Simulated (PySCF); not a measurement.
# Run report: Si2 (charge +1), single-point calculation

- system: Si2, charge +1, multiplicity 2
- method: UHF/def2-svpd, eomea (PySCF 2.14.0)

The run did not end well.

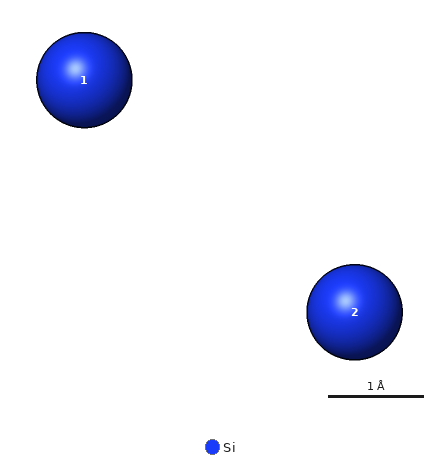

The input geometry (ball-and-stick view, seen at an oblique angle; atoms are numbered from 1 in the order of the input).

The input
```python
from pyscf import gto, scf, cc

mol = gto.M(
    atom='Si 0 0 0; Si 0 0 4.66',
    basis='def2-svpd',
    charge=1,
    spin=1,
    symmetry=True,
    verbose=3,
)
mf = scf.UHF(mol)
mf.kernel()
mycc = cc.CCSD(mf, frozen=10)
mycc.kernel()
e = mycc.eaccsd(nroots=3)[0]
print('roots (eV) =', (e*27.211386).round(3))
mf.dip_moment()
print('orbital energies (hartree):', [e[max(0, n-3):n+3].round(4) for e, n in zip(mf.mo_energy, mol.nelec)])
```

Hardware: 1 CPU thread, shared host.

Launch command:
```bash
OMP_NUM_THREADS=1 python input.py
```

What the program printed
```
SCF not converged.
SCF energy = -577.124938548999 after 50 cycles  <S^2> = 0.75209017  2S+1 = 2.0020891
E(UCCSD) = -577.3378807004755  E_corr = -0.2129421514769373
roots (eV) = [-6.903 -6.711 -5.526]

WARN: System has nonzero charge 1; the dipole moment is origin-dependent.
Location of origin: [0. 0. 0.]

Dipole moment(X, Y, Z, Debye):  0.00000,  0.00000, 11.19147
orbital energies (hartree): [array([-0.7618, -0.3908, -0.3903, -0.3903, -0.2243, -0.1812]), array([-0.7348, -0.7247, -0.3847, -0.2178, -0.1694, -0.1694])]
```

What the run reported

| quantity | value |
| --- | --- |
| outcome | not converged |
| SCF energy | −577.124939 hartree |
| ⟨S²⟩ | 0.752 |
| wall time | 3.1 s |

What went wrong

The run did not converge. Its last values are not results.

Hardware used: one thread of Arm Neoverse V2. The machine was shared with other jobs.
